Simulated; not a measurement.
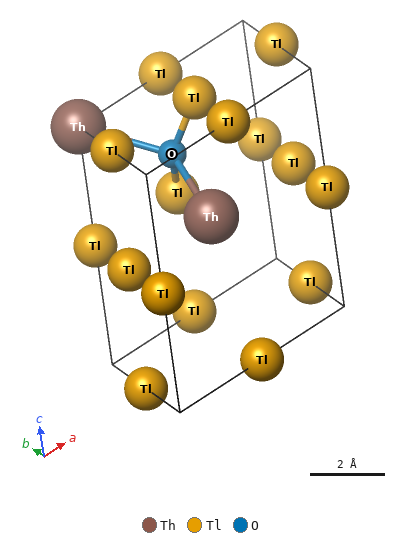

*The input geometry (ball-and-stick view of the cell of the calculation, seen slightly off an axis).*

**Run report: Th₂Tl₆O, single-point calculation**

- system: Th₂Tl₆O (defect cell, 9 atoms in the cell)
- method: DFT, PBE, plane waves, PAW

The run did not end well.

### The input
```yaml
crystal:
  lattice:
    - [-4.8403911975, 4.8403911975, 0.0]
    - [0.0, 4.8403911975, -4.8403911975]
    - [-4.8403911975, 0.0, -4.8403911975]
  atoms:
    - { symbol: Th, position: [0.0, 0.0, 0.0] }
    - { symbol: Th, position: [0.5, 0.5, 0.5] }
    - { symbol: Tl, position: [0.0, 0.5, 0.0] }
    - { symbol: Tl, position: [0.5, 0.0, 0.5] }
    - { symbol: Tl, position: [0.5, 0.0, 0.0] }
    - { symbol: Tl, position: [0.0, 0.5, 0.5] }
    - { symbol: Tl, position: [0.0, 0.0, 0.5] }
    - { symbol: Tl, position: [0.5, 0.5, 0.0] }
    - { symbol: O, position: [0.4166666667, -0.25, -0.25] }
basis:
  ecutwfc: 420
kpoints:
  mp_grid: { grid: [6, 6, 6] }
hamiltonian:
  xc: pbe
scf:
  occupations: { method: gaussian, width: 0.15 }
  mixing: { algorithm: anderson, beta: 1.0, ndim: 1, preconditioner: none }
  max_iter: 50
output:
  forces: true
  eigenvalues: true
  stress: true
```

Command:
```bash
dft run input.yaml --threads 4 --pin off --max-ram 10240MiB --backend cpu --events-out ev --progress --plain --runs-dir out
```

### The program's output
```
Engine: dft, x86_64-unknown-linux-gnu
Pseudopotentials: kind: paw
Pseudopotential: Th, paw, valence charge 12, recommended cutoff 420 eV (normal), Th.paw
Pseudopotential: Tl, paw, valence charge 13, recommended cutoff 420 eV (normal), Tl.paw
Pseudopotential: O, paw, valence charge 6, recommended cutoff 420 eV (normal), O.paw
Functional definition: PBE
  parameter kappa = 0.804
  parameter beta = 0.06672455060314922
  exchange = pbe_x(kappa = kappa, mu = beta*pi^2/3)
  correlation = pbe_c(beta = beta)
Crystal: 9 atoms, lattice volume = 226.815 Å³
Basis set: ecut = 420 eV, 4477 PW (Γ), exchange–correlation on 96×96×96 points (8 copies of the dense FFT grid, shifted against one another)
Bands: 65, of which v1, the nominal top of the filled ones, is band 54 counted from 1 (53 counted from 0)
Symmetry: 4 space group operations
Space group: Imm2 (ITA 44), of the structure as read, at distance tolerance 6.1e-5 Å
k-points: 46 of 216 (time reversal used)
Non-local potential: Th, projectors of the file, l = 0: 3, l = 1: 2, l = 2: 2, l = 3: 3
Non-local potential: Tl, projectors of the file, l = 0: 2, l = 1: 2, l = 2: 2, l = 3: 1
Non-local potential: O, projectors of the file, l = 0: 2, l = 1: 2, l = 2: 1
PAW form: soft (Blöchl's): semilocal exchange-correlation on the pseudo side does not see the compensation charge
PAW one-centre angular grid: Th, 590 points (default); XC on 64 Gauss nodes
PAW one-centre angular grid: Tl, 590 points (default); XC on 64 Gauss nodes
PAW one-centre angular grid: O, 110 points (default); XC on 64 Gauss nodes
Initial density: superposition of atomic densities (neutral atoms: chi_scale 0, normalization atom), corrected by the library's trained network
Initial wavefunctions: pseudopotential atomic-orbital guess
Functional: x = pbe(κ = 0.804, μ = 0.2195149727645171), c = pbe(β = 0.06672455060314922)
SCF iter   1: F=—  HF=-95696.399150 eV  |F-HF|=—  |Δ(HF+E_count)|=         —  Δρ=3.37e-3  dr2=3.64e-2  ethr=1.77e-3  ⟨swp⟩=4.8  Hψ=11163  notcnv=0
SCF iter   2: F=—  HF=-95696.417119 eV  |F-HF|=—  |Δ(HF+E_count)|=   1.80e-2  Δρ=3.20e-3  dr2=8.63e-2  ethr=3.37e-5  ⟨swp⟩=3.0  Hψ=6479  notcnv=0  defer=8
SCF iter   3: F=—  HF=-95696.516284 eV  |F-HF|=—  |Δ(HF+E_count)|=   9.92e-2  Δρ=7.28e-3  dr2=5.10e-1  ethr=3.37e-5  ⟨swp⟩=3.7  Hψ=6762  notcnv=0  defer=15
SCF iter   4: F=—  HF=-95697.336747 eV  |F-HF|=—  |Δ(HF+E_count)|=   8.20e-1  Δρ=2.11e-2  dr2=3.88e0  ethr=3.37e-5  ⟨swp⟩=5.1  Hψ=10879  notcnv=0  defer=143
SCF iter   5: F=—  HF=-95707.802267 eV  |F-HF|=—  |Δ(HF+E_count)|=    1.05e1  Δρ=1.38e-1  dr2=1.11e2  ethr=3.37e-5  ⟨swp⟩=6.0  Hψ=15457  notcnv=0  defer=104
SCF iter   6: F=—  HF=-95930.034872 eV  |F-HF|=—  |Δ(HF+E_count)|=    2.22e2  Δρ=3.52e-1  dr2=7.30e2  ethr=3.37e-5  ⟨swp⟩=21.6  Hψ=44766  notcnv=0  defer=120
SCF iter   7: F=—  HF=-97566.977180 eV  |F-HF|=—  |Δ(HF+E_count)|=    1.64e3  Δρ=1.27e0  dr2=1.04e4  ethr=3.37e-5  ⟨swp⟩=37.8  Hψ=89121  notcnv=1  defer=216
SCF iter   8: F=—  HF=-110935.987130 eV  |F-HF|=—  |Δ(HF+E_count)|=    1.34e4  Δρ=2.30e0  dr2=3.33e4  ethr=3.37e-5  ⟨swp⟩=46.0  Hψ=148337  notcnv=767  defer=440
SCF iter   9: F=—  HF=-124067.292617 eV  |F-HF|=—  |Δ(HF+E_count)|=    1.31e4  Δρ=2.87e0  dr2=4.82e4  ethr=3.37e-5  ⟨swp⟩=46.0  Hψ=169853  notcnv=1659  defer=477
```

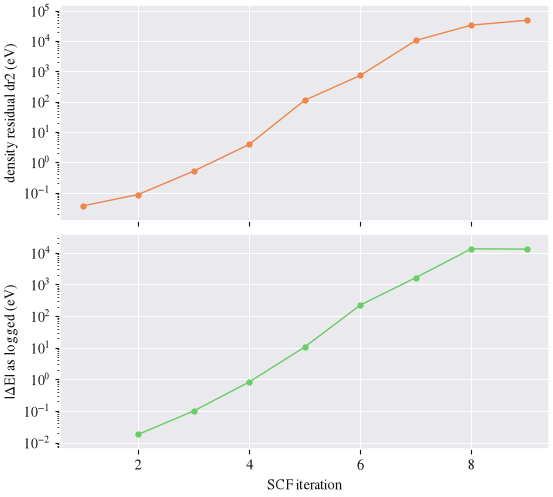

*Convergence of the self-consistent field: density residual dr2 and size of the energy change against the SCF iteration.*

The run ended after 9 iterations.

### What the run reported

| quantity | value |
| --- | --- |
| outcome | stopped at the time limit |
| hardware | 4 threads of Intel Xeon @ 2.50GHz (Skylake/Cascade Lake), 64 GiB of memory available, shared host |
| wall time | 1.7 min (CPU time 6.5 min) |
| peak memory | 0.96 GiB |

### Diagnosis

The input was spoiled on purpose: mixing far too strong (`scf.mixing`). Undamped mixing lets the charge slosh. The run was cut off by its time limit, so the output is incomplete.
